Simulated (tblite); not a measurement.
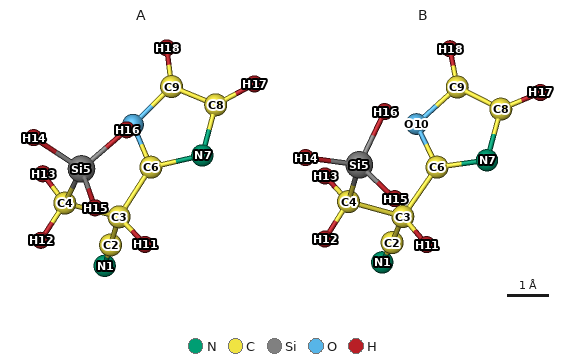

Two geometries of C6H8N2OSi, drawn at one scale. One is the start of a relaxation, the other its converged end. A ball-and-stick model, seen from a free direction.

Theory: GFN2-xTB geometry optimisation, gas phase (tblite 0.8.0). 

> Which of the two is the end point?

Structure B is the relaxed one. The atom that moves furthest after the best rigid fit is H16 (0.74 Å). By element the largest moves are H 0.74 Å, Si 0.15 Å, N 0.15 Å, C 0.14 Å, O 0.05 Å. Some distances before and after: C6–N7 1.364 → 1.295 Å, C2–C3 1.494 → 1.448 Å, C4–Si5 1.869 → 1.908 Å, C3–C6 1.463 → 1.490 Å. Among the angles between lasting bonds that change: H12–C4–H13 113.1° → 106.7°, C8–C9–H18 128.2° → 134.0°, C3–C4–Si5 106.3° → 112.1°. Among other motions, torsion angles change about C4–Si5 by about 25°. After 132 geometry steps the energy has fallen by 43.6 kJ/mol.

Run time: the GFN2-xTB geometry optimisation behind this (18 atoms in its input) took 0.7 s (wall time) on one thread of AMD EPYC 9B45, with a peak memory of 0.18 GiB. The host was shared with other jobs, which can slow a run.
